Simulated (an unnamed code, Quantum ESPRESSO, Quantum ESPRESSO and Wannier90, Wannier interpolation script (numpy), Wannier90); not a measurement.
# 2H PtSeTe monolayer: spin Hall conductivity from Wannier functions

Wanted: a Wannier model of 2H PtSeTe monolayer with spin–orbit coupling and its spin Hall conductivity.

Method: PBE, plane waves, spinors with spin–orbit coupling; Wannier interpolation, in Quantum ESPRESSO and Wannier90.

## (1) The structure

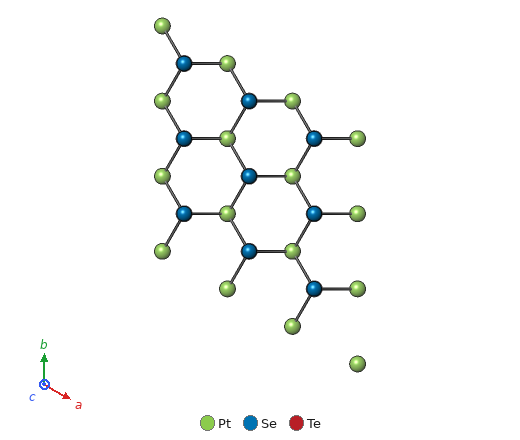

Start, viewed from above; platinum green, selenium blue, tellurium red. 3×3×1 cells are drawn. Bonds to atoms that aren't drawn are left out. Some periodic images of atoms are drawn too.

The cell holds 3 atoms: 1 Pt, 1 Se and 1 Te. Its edges and angles: a = 3.376 Å, b = 3.376 Å, c = 16.430 Å, α = 90.0°, β = 90.0°, γ = 120.0°. own sheet built from covalent radii, 13 A of vacuum; start for a relaxation. Vacuum lies along c.

 

## (2) Coarse relaxation

The built sheet is only a guess, so atoms and in-plane cell are relaxed first, cheaply: no spin–orbit coupling and a coarse mesh. The height of the cell is held.

Contents of input.yaml:

```yaml
crystal:
  lattice:
    - [3.3761, 0.0, 0.0]
    - [-1.68805, 2.923788, 0.0]
    - [0.0, 0.0, 16.43]
  atoms:
    - { symbol: Pt, position: [0.0, 0.0, 0.50542513] }
    - { symbol: Se, position: [0.33333333, 0.66666667, 0.60155846] }
    - { symbol: Te, position: [0.33333333, 0.66666667, 0.39301641] }
kpoints:
  mp_grid: { grid: [6, 6, 1] }
scf:
  occupations: { method: fermi_dirac, width: 0.05 }
  max_iter: 100
  lower_state_search: "off"
hamiltonian:
  xc: pbe
  pseudopotentials: { kind: paw, paw: { folder: soft_1 } }
relax:
  adjacent_minimum: "off"
  f_tol: 0.05
  max_steps: 40
  cell: { fix: [c, alpha, beta] }
```

The run is started by

```sh
$ dft run input.yaml --threads 4 --pin off --max-ram 10240MiB --backend cpu --events-out ev --progress --plain --runs-dir out
```

Numbers of over 12 decimals in the logs are rounded to 6 here.

What it wrote:

```text
Engine: dft, x86_64-unknown-linux-gnu
Pseudopotentials: kind: paw
Pseudopotential: Pt, paw, valence charge 18, recommended cutoff 420 eV (normal), soft_1/Pt.paw
Pseudopotential: Se, paw, valence charge 16, recommended cutoff 420 eV (normal), soft_1/Se.paw
Pseudopotential: Te, paw, valence charge 16, recommended cutoff 420 eV (normal), soft_1/Te.paw
Functional definition: PBE
[...]
F+E_penalty+E_count = -24973.84078293 eV   max|allowed force component| = 1.575e-2 eV/Å   (the final SCF, on the basis selected at the relaxed cell)
  cell:  # Å, volume = 201.6314 Å³
    - [3.764393, 0, 0]
    - [-1.882197, 3.260060, 0]
    - [0, 0, 16.43]
  atoms:
    - { symbol: Pt, position: [-3.700743401630845e-17, -2.4671622953265837e-17, 0.502398] }
    - { symbol: Se, position: [0.333333, 0.666667, 0.591020] }
    - { symbol: Te, position: [0.333333, 0.666667, 0.406582] }
[key lines of the parts left out:]
SCF converged after 7 iterations
Free energy (F): -24973.840783 eV
Fermi energy:    1.469527 eV
P = ⅓ Tr σ = 0.0351 GPa (0.351 kbar)
```

Elapsed: 11 s, on 4 threads of Intel Xeon Platinum 8259CL at 2.50GHz (Skylake/Cascade Lake), shared host; peak memory 0.56 GiB; 38 s of CPU time.

Step by step:

```csv
step,energy less that of the first step (eV),largest force component (eV/Å),pressure (GPa),volume (Å³)
1,0.0000,0.7177,4.43,162.18
2,-0.2717,0.7870,-0.49,178.78
3,-0.4227,0.3442,0.00,191.22
4,-0.4514,0.3111,0.22,198.88
5,-0.4579,0.1945,0.10,200.50
6,-0.4620,0.0104,-0.06,200.68
7,-0.4621,0.0013,-0.01,200.20
8*,-0.4708,0.0043,0.06,200.20
9,-0.4712,0.0158,0.04,201.63
10*,-0.4713,0.0157,0.04,201.63
```

Relaxation steps marked * repeat the geometry before them on a plane-wave basis chosen anew for their cell, so energy and pressure can jump there.

Forces are held to the 6 operations that the run works with; a distortion that breaks them can't arise in this run.

```csv
cell as run,before,after,change
a (Å),3.376,3.764,+11.5 %
b (Å),3.376,3.764,+11.5 %
```

The atoms that moved most (Å, along periodic axes as changes of fractional coordinates times the final cell, across vacuum about the mean position):

```csv
atom,dx,dy,dz,length
Te3,0.000,0.000,0.223,0.223
Se2,0.000,0.000,-0.173,0.173
Pt1,0.000,0.000,-0.050,0.050
```

The relaxed structure:

```
Pt Se Te
1.0
     3.76439    0.00000    0.00000
    -1.88220    3.26006    0.00000
     0.00000    0.00000   16.43000
Pt Se Te
1 1 1
Direct
  0.00000 0.00000 0.50240
  0.33333 0.66667 0.59102
  0.33333 0.66667 0.40658
```

## (3) Relaxation

A finer mesh and a tighter force limit finish the relaxation; a new start also renews the basis for the changed cell.

input.yaml, the sections that differ from step 2:

```yaml
crystal:
  lattice:
    - [3.7643931276, 0.0, 0.0]
    - [-1.8821965638, 3.2600600783, 0.0]
    - [0.0, 0.0, 16.43]
  atoms:
    - { symbol: Pt, position: [0.0, 0.0, 0.5023978893] }
    - { symbol: Se, position: [0.3333333333, 0.6666666667, 0.5910202964] }
    - { symbol: Te, position: [0.3333333333, 0.6666666667, 0.4065818143] }
kpoints:
  mp_grid: { grid: [7, 7, 1] }
relax:
  adjacent_minimum: "off"
  f_tol: 0.01
  max_steps: 60
  cell: { fix: [c, alpha, beta] }
# scf, hamiltonian: as in step 2
```

What it wrote:

```text
[...]
Crystal: 3 atoms, lattice volume = 201.631 Å³
Basis set: ecut = 420 eV, 3931 PW (Γ), exchange–correlation on 54×54×240 points (8 copies of the dense FFT grid, shifted against one another)
Bands: 30, of which v1, the nominal top of the filled ones, is band 25 counted from 1 (24 counted from 0)
Symmetry: 6 space group operations
[...]
k-points: 8 of 49 (time reversal used)
[...]
P = ⅓ Tr σ = -0.0019 GPa (-0.019 kbar)
--- Relaxed structure (5 steps of the walk, 5 accepted, 1 SCFs on fresh bases) ---
[...]
cell:  # Å, volume = 205.6429 Å³
    - [3.801656, 1.378993932341229e-18, 0]
    - [-1.900828, 3.292330, 0]
    - [0, 0, 16.43]
  atoms:
    - { symbol: Pt, position: [-5.008945614966693e-19, -3.700743415524896e-17, 0.501364] }
    - { symbol: Se, position: [0.333333, 0.666667, 0.589761] }
    - { symbol: Te, position: [0.333333, 0.666667, 0.408875] }
[key lines of the parts left out:]
SCF converged after 7 iterations
Free energy (F): -24973.858702 eV
Fermi energy:    1.494777 eV
```

The job ended after 7.6 s (4 threads; peak memory 0.57 GiB).

The steps of the relaxation:

```
step  energy less that of the first step (eV)  largest force component (eV/Å)  pressure (GPa)  volume (Å³)
   1                                   0.0000                          0.1345            0.00       201.63
   2                                  -0.0023                          0.1499            0.33       204.00
   3                                  -0.0043                          0.0464           -0.04       205.79
   4                                  -0.0046                          0.0123            0.01       205.57
   5                                  -0.0046                          0.0002            0.00       205.64
  6*                                  -0.0049                          0.0004            0.00       205.64
```

Relaxation steps marked * repeat the geometry before them on a plane-wave basis chosen anew for their cell, so energy and pressure can jump there.

The run keeps the 6 symmetry operations that it works with, so distortions that break them were not tested.

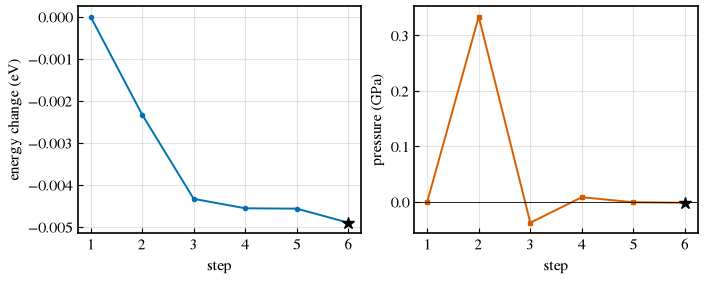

Energy and pressure along the relaxation. Stars mark steps on a basis chosen anew.

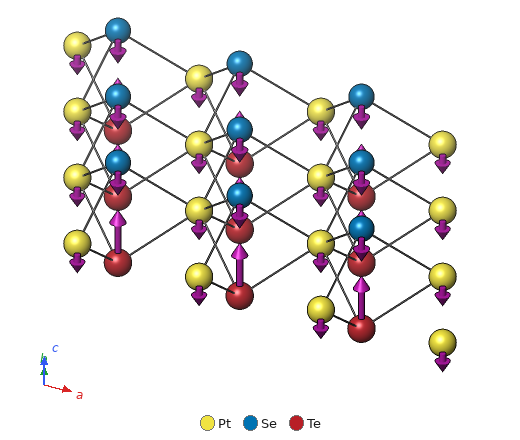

Displacements in the relaxation, exaggerated, measured against the changing cell; the longest in the cell stands for 0.04 Å. Bonds to atoms that aren't drawn are left out. 3×3×1 cells are drawn. Some periodic images of atoms are drawn too.

```csv
cell as run,before,after,change
a (Å),3.764,3.802,+1.0 %
b (Å),3.764,3.802,+1.0 %
```

The atoms that moved most (Å, along periodic axes as changes of fractional coordinates times the final cell, across vacuum about the mean position):

```
atom     dx     dy      dz  length
 Te3  0.000  0.000   0.038   0.038
 Se2  0.000  0.000  -0.021   0.021
 Pt1  0.000  0.000  -0.017   0.017
```

The relaxed structure:

```xyz
3
Lattice="3.8017 0.0000 0.0000 -1.9008 3.2923 0.0000 0.0000 0.0000 16.4300" Properties=species:S:1:pos:R:3
Pt    0.0000    0.0000    8.2374
Se    0.0000    2.1949    9.6898
Te    0.0000    2.1949    6.7178
```

The relaxations use PAW potentials, the runs below norm-conserving ones.

## (4) Self-consistent run

Without spin–orbit coupling the spin Hall conductivity of a non-magnetic crystal vanishes, so the run uses two-component states. It also sets the energy scale for the windows of the Wannier step.

Contents of scf.in:

```
&control
  calculation = 'scf', prefix = 'w', outdir = './tmp', pseudo_dir = './pseudo'
/
&system
  ibrav = 0, nat = 3, ntyp = 3
  ecutwfc = 73
  occupations = 'smearing', smearing = 'fd', degauss = 0.003675
  nbnd = 59
  noncolin = .true., lspinorb = .true.
/
&electrons
  conv_thr = 1e-09, mixing_beta = 0.4, mixing_mode = 'plain', electron_maxstep = 100
/
CELL_PARAMETERS angstrom
 3.80165575 0.00000000 0.00000000
 -1.90082787 3.29233045 0.00000000
 0.00000000 0.00000000 16.43000000
ATOMIC_SPECIES
 Pt 1.0 Pt.upf
 Se 1.0 Se.upf
 Te 1.0 Te.upf
ATOMIC_POSITIONS crystal
 Pt -0.00000000 -0.00000000 0.50136419
 Se 0.33333333 0.66666667 0.58976063
 Te 0.33333333 0.66666667 0.40887518
K_POINTS automatic
 6 6 1 0 0 0
```

The run is started by

```sh
$ OMP_NUM_THREADS=1 mpirun -n 4 pw.x -nk 4 -in scf.in > scf.out
```

What it wrote:

```text
[excerpt: banner, timings and solver notes left out]
Program PWSCF v.7.5 starts
     bravais-lattice index     =            0
     lattice parameter (alat)  =       7.1841  a.u.
     unit-cell volume          =    1387.7472 (a.u.)^3
     number of atoms/cell      =            3
     number of atomic types    =            3
     number of electrons       =        50.00
     number of Kohn-Sham states=           59
     kinetic-energy cutoff     =      73.0000  Ry
     charge density cutoff     =     292.0000  Ry
     scf convergence threshold =      1.0E-09
     mixing beta               =       0.4000
     number of iterations used =            8  plain     mixing
     Exchange-correlation= PBE
                           (   1   4   3   4   0   0   0)
     Non magnetic calculation with spin-orbit
     celldm(1)=   7.184088  celldm(2)=   0.000000  celldm(3)=   0.000000
     celldm(4)=   0.000000  celldm(5)=   0.000000  celldm(6)=   0.000000
     crystal axes: (cart. coord. in units of alat)
               a(1) = (   1.000000   0.000000   0.000000 )
               a(2) = (  -0.500000   0.866025   0.000000 )
               a(3) = (   0.000000   0.000000   4.321801 )
     reciprocal axes: (cart. coord. in units 2 pi/alat)
               b(1) = (  1.000000  0.577350 -0.000000 )
               b(2) = (  0.000000  1.154701  0.000000 )
               b(3) = (  0.000000 -0.000000  0.231385 )
     PseudoPot. # 1 for Pt read from file:
     ./pseudo/Pt.upf
     Pseudo is Norm-conserving + core correction, Zval = 18.0
     Generated using ONCVPSP code by D. R. Hamann
     PseudoPot. # 2 for Se read from file:
     ./pseudo/Se.upf
     Pseudo is Norm-conserving + core correction, Zval = 16.0
     Generated using ONCVPSP code by D. R. Hamann
     PseudoPot. # 3 for Te read from file:
     ./pseudo/Te.upf
     Pseudo is Norm-conserving + core correction, Zval = 16.0
     Generated using ONCVPSP code by D. R. Hamann
     atomic species   valence    mass     pseudopotential
     Pt               18.00     1.00000     Pt( 1.00)
     Se               16.00     1.00000     Se( 1.00)
     Te               16.00     1.00000     Te( 1.00)
      6 Sym. Ops. (no inversion) found
   Cartesian axes
     site n.     atom                  positions (alat units)
         1        Pt     tau(   1) = (   0.0000000   0.0000000   2.1667963  )
[... cut ...]
    -4.3308  -4.2965  -3.8282  -3.7396  -3.4288  -3.3867  -3.0909  -2.9528
    -2.5426  -2.4516  -1.7492  -1.5333  -0.2024  -0.1257   0.2520   0.3889
     0.7199   0.9136   1.4886   1.6994   2.6394   2.7707   5.7571   5.8653
     6.1481   6.1731   6.9624
          k = 0.1667 0.4811 0.0000 ( 14623 PWs)   bands (ev):
   -97.1584 -97.1584 -62.4537 -62.4537 -47.6098 -47.6073 -47.4368 -47.4260
   -47.3407 -47.3330 -47.3303 -47.3254 -46.4504 -46.4498 -46.4452 -46.4446
   -46.4363 -46.4359 -37.0433 -37.0426 -37.0354 -37.0349 -35.5803 -35.5799
   -35.5750 -35.5745 -35.5681 -35.5679 -11.9243 -11.8862 -10.0920 -10.0623
    -4.7481  -4.6837  -4.0136  -3.8734  -3.5122  -3.2949  -2.9019  -2.7962
    -2.2880  -2.1909  -2.0933  -1.6329  -1.1424  -1.0702  -0.8069  -0.6574
     0.1250   0.5866   2.0537   2.0957   2.8071   2.8228   4.8671   4.9961
     6.9776   7.1811   7.5408
          k = 0.3333 0.5774 0.0000 ( 14622 PWs)   bands (ev):
   -97.1583 -97.1583 -62.4539 -62.4538 -47.6104 -47.6075 -47.4394 -47.4231
   -47.3419 -47.3332 -47.3280 -47.3278 -46.4504 -46.4495 -46.4456 -46.4446
   -46.4361 -46.4358 -37.0431 -37.0421 -37.0354 -37.0347 -35.5792 -35.5789
   -35.5756 -35.5747 -35.5681 -35.5676 -11.8141 -11.7577  -9.9646  -9.9255
    -4.5547  -4.4346  -4.2604  -4.2384  -3.3384  -3.0336  -3.0326  -3.0249
    -2.4437  -2.4049  -1.9469  -1.7425  -1.4352  -1.3213  -1.2172  -1.1663
     0.0744   0.7908   1.7870   1.9135   2.7985   2.9642   5.2981   5.4283
     5.7939   6.0717   8.6419
     the Fermi energy is     1.6193 ev
!    total energy              =    -713.67114220 Ry
     estimated scf accuracy    <          6.2E-10 Ry
     smearing contrib. (-TS)   =      -0.00143985 Ry
     internal energy E=F+TS    =    -713.66970235 Ry
     The total energy is F=E-TS. E is the sum of the following terms:
     one-electron contribution =   -2250.36141286 Ry
     hartree contribution      =    1122.01505805 Ry
     xc contribution           =    -145.24380626 Ry
     ewald contribution        =     559.92045871 Ry
     convergence has been achieved in  11 iterations
     XML data file, charge density, pseudopotentials, collected wavefunctions
     Called by init_run:
     Called by electrons:
     Called by c_bands:
     Called by *egterg:
     Called by h_psi:
     General routines
     Parallel routines
=------------------------------------------------------------------------------=
   JOB DONE.
=------------------------------------------------------------------------------=
=------------------------------------------------------------------------------=
   JOB DONE.
=------------------------------------------------------------------------------=
```

Numbers from this step:

* Fermi energy: 1.619 eV

The run, held to time reversal, converged; its Fermi energy lies at 1.62 eV on this program's zero.

## (5) Reference path

A path that lies mostly off the mesh serves as the test of the interpolation.

Contents of bands.in:

```
&control
  calculation = 'bands', prefix = 'w', outdir = './tmp', pseudo_dir = './pseudo', verbosity = 'low'
/
&system
  ibrav = 0, nat = 3, ntyp = 3
  ecutwfc = 73
  occupations = 'smearing', smearing = 'fd', degauss = 0.003675
  nbnd = 59
  noncolin = .true., lspinorb = .true.
/
&electrons
  conv_thr = 1e-09, mixing_beta = 0.4, mixing_mode = 'plain', electron_maxstep = 100, diago_full_acc = .true.
/
CELL_PARAMETERS angstrom
 3.80165575 0.00000000 0.00000000
 -1.90082787 3.29233045 0.00000000
 0.00000000 0.00000000 16.43000000
ATOMIC_SPECIES
 Pt 1.0 Pt.upf
 Se 1.0 Se.upf
 Te 1.0 Te.upf
ATOMIC_POSITIONS crystal
 Pt -0.00000000 -0.00000000 0.50136419
 Se 0.33333333 0.66666667 0.58976063
 Te 0.33333333 0.66666667 0.40887518
K_POINTS crystal_b
4
 0.00000000 0.00000000 0.00000000 10
 0.50000000 -0.00000000 0.00000000 10
 0.33333333 0.33333333 0.00000000 10
 0.00000000 0.00000000 0.00000000 10
```

The run is started by

```sh
$ OMP_NUM_THREADS=1 mpirun -n 4 pw.x -nk 4 -in bands.in > bands.out
```

What it wrote:

```text
[excerpt: banner, timings and solver notes left out]
[banner, memory and clock lines left out]
     bravais-lattice index     =            0
     lattice parameter (alat)  =       7.1841  a.u.
     unit-cell volume          =    1387.7472 (a.u.)^3
     number of atoms/cell      =            3
     number of atomic types    =            3
     number of electrons       =        50.00
     number of Kohn-Sham states=           59
     kinetic-energy cutoff     =      73.0000  Ry
     charge density cutoff     =     292.0000  Ry
     Exchange-correlation= PBE
[...]
-47.3417 -47.3417 -47.3192 -47.3192 -46.4511 -46.4511 -46.4441 -46.4441
   -46.4369 -46.4369 -37.0454 -37.0454 -37.0364 -37.0364 -35.5842 -35.5842
   -35.5744 -35.5744 -35.5707 -35.5707 -12.8068 -12.8068 -10.8086 -10.8086
    -4.5414  -4.5414  -3.6793  -3.6793  -3.0472  -3.0472  -3.0136  -3.0136
    -2.2838  -2.2838  -0.8932  -0.8932   0.3314   0.3314   1.8461   1.8461
     2.0220   2.0220   2.5294   2.5294   3.0422   3.0422   4.0127   4.0127
     5.3768   5.3768   5.8859
     XML data file, pseudopotentials, collected wavefunctions
```

## (6) States on the Wannier mesh

This interface needs every point of a uniform mesh, without symmetry, and many empty states for the outer window.

Contents of nscf.in:

```
&control
  calculation = 'nscf', prefix = 'w', outdir = './tmp', pseudo_dir = './pseudo', verbosity = 'low'
/
&system
  ibrav = 0, nat = 3, ntyp = 3
  ecutwfc = 73
  occupations = 'smearing', smearing = 'fd', degauss = 0.003675
  nbnd = 122
  noncolin = .true., lspinorb = .true.
  nosym = .true., noinv = .true.
/
&electrons
  conv_thr = 1e-09, mixing_beta = 0.4, mixing_mode = 'plain', electron_maxstep = 100, diago_full_acc = .true.
/
CELL_PARAMETERS angstrom
 3.80165575 0.00000000 0.00000000
 -1.90082787 3.29233045 0.00000000
 0.00000000 0.00000000 16.43000000
ATOMIC_SPECIES
 Pt 1.0 Pt.upf
 Se 1.0 Se.upf
 Te 1.0 Te.upf
ATOMIC_POSITIONS crystal
 Pt -0.00000000 -0.00000000 0.50136419
 Se 0.33333333 0.66666667 0.58976063
 Te 0.33333333 0.66666667 0.40887518
K_POINTS crystal
16
 0.0000000000 0.0000000000 0.0000000000 0.06250000
 0.0000000000 0.2500000000 0.0000000000 0.06250000
 0.0000000000 0.5000000000 0.0000000000 0.06250000
 ... (the rest of the uniform mesh)
```

The run is started by

```sh
$ OMP_NUM_THREADS=1 mpirun -n 4 pw.x -nk 4 -in nscf.in > nscf.out
```

What it wrote:

```text
[excerpt: banner, timings and solver notes left out]
[banner, memory and clock lines left out]
     bravais-lattice index     =            0
     lattice parameter (alat)  =       7.1841  a.u.
     unit-cell volume          =    1387.7472 (a.u.)^3
     number of atoms/cell      =            3
     number of atomic types    =            3
     number of electrons       =        50.00
     number of Kohn-Sham states=          122
     kinetic-energy cutoff     =      73.0000  Ry
     charge density cutoff     =     292.0000  Ry
[...]
13.3704  13.3791  13.5084  13.5156  14.6990  14.8796  15.1869  15.2355
    15.5730  15.8047  16.2603  16.3521  16.4000  16.4743  16.6078  16.6673
    16.8720  16.9261  17.2147  17.2554  17.3233  17.3602  17.7924  17.8773
    18.2012  18.3237  19.3941  19.4632  19.5893  19.6136  19.6951  19.7355
    20.3608  20.3728
     the Fermi energy is     1.6690 ev
     (compare with:     1.6193 eV, computed in scf)
     XML data file, pseudopotentials, collected wavefunctions
```

Hardware: 4 MPI ranks.

## (7) The interface to Wannier90

Overlaps between neighbouring points give spreads and the position operator; the spin matrices serve the spin current.

Contents of pw2wan.in:

```
&inputpp
  outdir = './tmp', prefix = 'w', seedname = 'w'
  write_mmn = .true., write_amn = .true., write_spn = .true., spn_formatted = .true.
/
```

The run is started by

```sh
$ OMP_NUM_THREADS=1 mpirun -n 4 pw2wannier90.x -in pw2wan.in > pw2wannier90.out
```

What it wrote:

```text
[excerpt: banner, timings and solver notes left out]
[banner, memory and clock lines left out]
     Reading nscf_save data
     ./tmp/w.save/
     IMPORTANT: XC functional enforced from input :
     Exchange-correlation= PBE
                           (   1   4   3   4   0   0   0)
     Any further DFT definition will be discarded
     Please, verify this is what you really want
     Reading collected, re-writing distributed wavefunctions
      Spin CASE ( non-collinear )
  Wannier mode is: standalone
  -----------------
  *** Reading nnkp
  -----------------
[...]
0.000000    0.000000    2.166778  2  1  1    1.000000
[... cut ...]
  *** Compute  A projections
  Number of local k points =       16
  AMN calculated
  ---------------
  *** Compute  M
  ---------------
  Number of local k points =       16
  MMN calculated
  ------------------
  *** Compute  Spin
  ------------------
  Number of local k points =       16
  SPIN calculated
  *** Orbital terms are not computed
  *** SHC terms are not computed
  ----------------
  *** Write bands
  ----------------
  *** Plot info is not printed
  *** Parity info is not printed
  ------------
  *** Stop pp
  ------------
     Internal routines:
     Internal routines:
```

[end of part 1 of 2]

[Logs and program files are shortened in this print: banners, set-up blocks, solver, clock and traceback lines can be left out without a mark of their own.]

[Logs are printed without paths, hosts, clocks, repeated set-up lines and the standing remarks that a program may print on its own settings, such as how far it seeks lower states.]

[Hosts, paths, dates, database ids (printed as entryN), source tags and the programs' standing remarks are cut or masked in the printed files.]

[Where a cell is said to come from a database of computed structures, the database is the Materials Project.]

[Lattice constants of own cells that a recipe calls measured were typed without a cited source.]
